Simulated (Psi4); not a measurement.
## Run report: BH$_{2}$O (charge −1), single-point calculation

System: BH$_{2}$O, charge −1.
Method: B3LYP/def2-SVPD, RKS (Psi4 1.11).

The geometry was optimised with B3LYP/def2-SVPD.

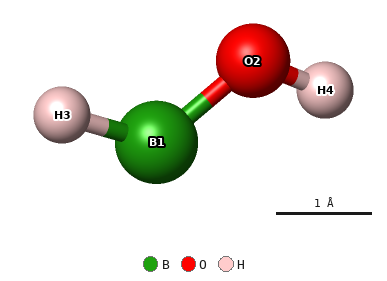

Figure 1. The structure as given in the input (ball-and-stick view, seen at a tilt; atoms are numbered from 1 in the order of the input). Bond lengths as drawn: B–H 1.21 Å, B–O 1.34 Å and H–O 0.96 Å.

### Input (calc.in)
```
memory 1600 MB

molecule molecule1 {
  -1 1
  B
  O 1 1.336577
  H 1 1.207252 2 121.25937
  H 2 0.964942 1 115.94423 3 179.99923
  symmetry c1
}

set {
  basis def2-SVPD
}

energy("b3lyp")
```

Hardware: 1 thread of Intel Xeon (Granite Rapids), 64 GiB of memory available, shared host.

Run as:
```bash
psi4 -n 1 calc.in calc.out
```

### The program's output
```
Psi4 1.11 release

   => Loading Basis Set <=

    Name: DEF2-SVPD
    Role: ORBITAL
    Keyword: BASIS

         ---------------------------------------------------------
                                   SCF
                              RKS Reference
                        1 Threads,   1525 MiB Core
         ---------------------------------------------------------

  ==> Geometry <==

    Molecular point group: c1
    Full point group: C1

    Geometry (in Angstrom), charge = -1, multiplicity = 1:

       Center              X                  Y                   Z               Mass
    ------------   -----------------  -----------------  -----------------  -----------------
         B            0.000000404972    -0.005705807809    -0.776005253466    11.009305360000
         O            0.000000404972    -0.005705807809     0.560571746534    15.994914619570
         H            0.000000404972     1.026285822267    -1.402464084481     1.007825032230
         H           -0.000011256018    -0.873401259657     0.982730088949     1.007825032230

  Running in c1 symmetry.

  Rotational constants: A =     11.84042  B =      1.12242  C =      1.02524 [cm^-1]
  Rotational constants: A = 354966.82487  B =  33649.44400  C =  30735.81127 [MHz]
  Nuclear repulsion =   25.847238955862782

  Charge       = -1
  Multiplicity = 1
  Electrons    = 16
  Nalpha       = 8
  Nbeta        = 8

  ==> Algorithm <==

  SCF Algorithm Type is DF.
  DIIS enabled.
  MOM disabled.
  Fractional occupation disabled.
  Guess Type is SAD.
  Energy threshold   = 1.00e-06
  Density threshold  = 1.00e-06
  Integral threshold = 1.00e-12

  ==> Primary Basis <==

  Basis Set: DEF2-SVPD
    Blend: DEF2-SVPD
    Number of shells: 25
    Number of basis functions: 59
    Number of Cartesian functions: 63
    Spherical Harmonics?: true
    Max angular momentum: 2

  ==> DFT Potential <==

   => LibXC <=

    Version 7.1.2

   => Composite Functional: B3LYP <=

    B3LYP Hyb-GGA Exchange-Correlation Functional

    Deriv               =              1
    GGA                 =           TRUE
    Meta                =          FALSE

    Exchange Hybrid     =           TRUE
    MP2 Hybrid          =          FALSE

   => Exchange Functionals <=

    0.0800   Slater exchange
    0.7200         Becke 88

   => Exact (HF) Exchange <=

    0.2000               HF

   => Correlation Functionals <=

    0.1900   Vosko, Wilk & Nusair (VWN5_RPA)
    0.8100   Lee, Yang & Parr

   => LibXC Density Thresholds  <==

    XC_HYB_GGA_XC_B3LYP:  1.00E-15

   => Molecular Quadrature <=

    Radial Scheme          =       TREUTLER
    Pruning Scheme         =           NONE
    Nuclear Scheme         =       TREUTLER

    Blocking Scheme        =         OCTREE
    BS radius alpha        =              1
    Pruning alpha          =              1
    Radial Points          =             75
    Spherical Points       =            302
    Total Points           =          88384
    Total Blocks           =            716
    Max Points             =            254
    Max Functions          =             59
    Weights Tolerance      =       1.00E-15

   => Loading Basis Set <=

    Name: (DEF2-SVPD AUX)
    Role: JKFIT
    Keyword: DF_BASIS_SCF

  ==> Integral Setup <==

  DFHelper Memory: AOs need 0.006 GiB; user supplied 0.970 GiB.
  SCF_SUBTYPE=INCORE selected. In-core MEM_DF algorithm will be used.
  Using in-core AOs.

  ==> MemDFJK: Density-Fitted J/K Matrices <==

    J tasked:                   Yes
    K tasked:                   Yes
    wK tasked:                   No
    Memory [MiB]:               993
    Algorithm:                 Core
    Schwarz Cutoff:           1E-12
    Mask sparsity (%):       0.0000
    Fitting Condition:        1E-10

   => Auxiliary Basis Set <=

  Basis Set: (DEF2-SVPD AUX)
    Blend: DEF2-UNIVERSAL-JKFIT
    Number of shells: 62
    Number of basis functions: 188
    Number of Cartesian functions: 222
    Spherical Harmonics?: true
    Max angular momentum: 4

  Cached 100.0% of DFT collocation blocks in 0.147 [GiB].

  Minimum eigenvalue in the overlap matrix is 7.6383815343E-04.
  Reciprocal condition number of the overlap matrix is 1.2515129960E-04.
    Using symmetric orthogonalization.

  ==> Pre-Iterations <==

  SCF Guess: Superposition of Atomic Densities via on-the-fly atomic UHF (no occupation information).

   -------------------------
    Irrep   Nso     Nmo
   -------------------------
     A         59      59
   -------------------------
    Total      59      59
   -------------------------

  ==> Iterations <==

                           Total Energy        Delta E     RMS |[F,P]|

   @DF-RKS iter SAD:  -100.68639940145042   -1.00686e+02   0.00000e+00
   @DF-RKS iter   1:  -100.83631756838024   -1.49918e-01   1.26958e-02 ADIIS/DIIS
   @DF-RKS iter   2:   -99.84452049876914    9.91797e-01   2.62725e-02 ADIIS/DIIS
   @DF-RKS iter   3:  -101.15036761280955   -1.30585e+00   1.71390e-03 ADIIS/DIIS
   @DF-RKS iter   4:  -101.15143248319248   -1.06487e-03   1.69121e-03 ADIIS/DIIS
   @DF-RKS iter   5:  -101.15803392753075   -6.60144e-03   2.11349e-04 ADIIS/DIIS
   @DF-RKS iter   6:  -101.15815471995299   -1.20792e-04   3.03872e-05 DIIS
   @DF-RKS iter   7:  -101.15815716010738   -2.44015e-06   3.57868e-06 DIIS
   @DF-RKS iter   8:  -101.15815721026188   -5.01545e-08   1.16078e-06 DIIS
   @DF-RKS iter   9:  -101.15815721547830   -5.21642e-09   2.66619e-07 DIIS
  Energy and wave function converged.

  ==> Post-Iterations <==

   Electrons on quadrature grid:
      Ntotal   =   15.9999998001 ; deviation = -1.999e-07

    Orbital Energies [Eh]
    ---------------------

    Doubly Occupied:

       1A    -18.965875     2A     -6.548847     3A     -0.823567
       4A     -0.377790     5A     -0.215730     6A     -0.179910
       7A     -0.178385     8A      0.081168

    Virtual:

       9A      0.164765    10A      0.192195    11A      0.196796
      12A      0.238094    13A      0.255037    14A      0.263729
      15A      0.293835    16A      0.314713    17A      0.325379
      18A      0.349809    19A      0.372911    20A      0.405429
      21A      0.443769    22A      0.449735    23A      0.493517
      24A      0.506205    25A      0.531280    26A      0.549149
      27A      0.556555    28A      0.596838    29A      0.616202
      30A      0.685072    31A      0.702649    32A      0.718444
      33A      0.725530    34A      0.770605    35A      0.841001
      36A      0.862717    37A      1.034778    38A      1.182956
      39A      1.225116    40A      1.347141    41A      1.413432
      42A      1.446854    43A      1.536857    44A      1.636472
      45A      1.664093    46A      1.807811    47A      1.870954
      48A      1.960432    49A      1.993147    50A      2.147391
      51A      2.149106    52A      2.282966    53A      2.502725
      54A      2.761874    55A      3.109977    56A      3.212606
      57A      3.341900    58A      3.597510    59A      4.033863

    Final Occupation by Irrep:
              A
    DOCC [     8 ]
    NA   [     8 ]
    NB   [     8 ]

  @DF-RKS Final Energy:  -101.15815721547830

   => Energetics <=

    Nuclear Repulsion Energy =             25.8472389558627818
    One-Electron Energy =                -191.7322983971075701
    Two-Electron Energy =                  75.6559252197445744
    DFT Exchange-Correlation Energy =     -10.9290229939780890
    Empirical Dispersion Energy =           0.0000000000000000
    VV10 Nonlocal Energy =                  0.0000000000000000
    Total Energy =                       -101.1581572154782975

Computation Completed

Properties will be evaluated at   0.000000,   0.000000,   0.000000 [a0]

Properties computed using the SCF density matrix

 Multipole Moments:

 ------------------------------------------------------------------------------------
     Multipole            Electronic (a.u.)      Nuclear  (a.u.)        Total (a.u.)
 ------------------------------------------------------------------------------------

 L = 1.  Multiply by 2.5417464519 to convert [e a0] to [Debye]
 Dipole X            :          0.0000107           -0.0000106            0.0000002
 Dipole Y            :          0.6233510            0.1487386            0.7720896
 Dipole Z            :          1.5811898            0.3492473            1.9304371
 Magnitude           :                                                    2.0791127

 ------------------------------------------------------------------------------------

	total time  =          2 seconds =       0.03 minutes

    Psi4 run time: 0:00:02.12
```

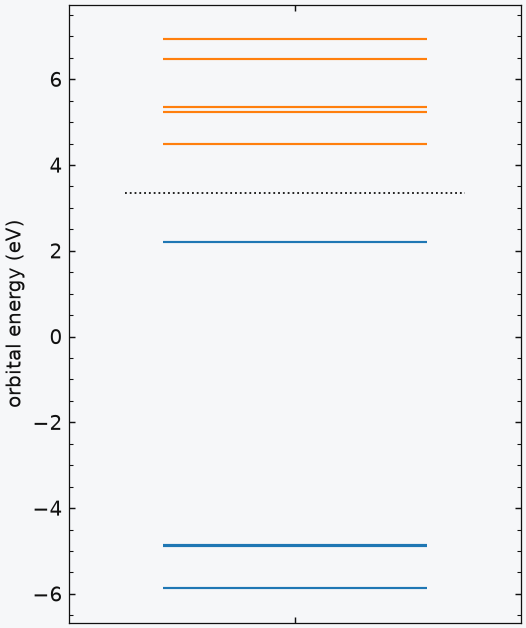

Figure 2. Orbital energies near the frontier; the dotted line parts filled from empty levels, and levels within 0.02 eV of each other stand side by side. Highest filled 2.21 eV, lowest empty 4.48 eV, 2.27 eV apart.

### Results in brief

- outcome: converged
- total energy: −101.158157 hartree
- basis functions: 59
- HOMO: 2.21 eV
- LUMO: 4.48 eV
- wall time: 3.3 s
- peak memory: 0.35 GiB

### Remarks

Further notes kept with the run: unbound anion.
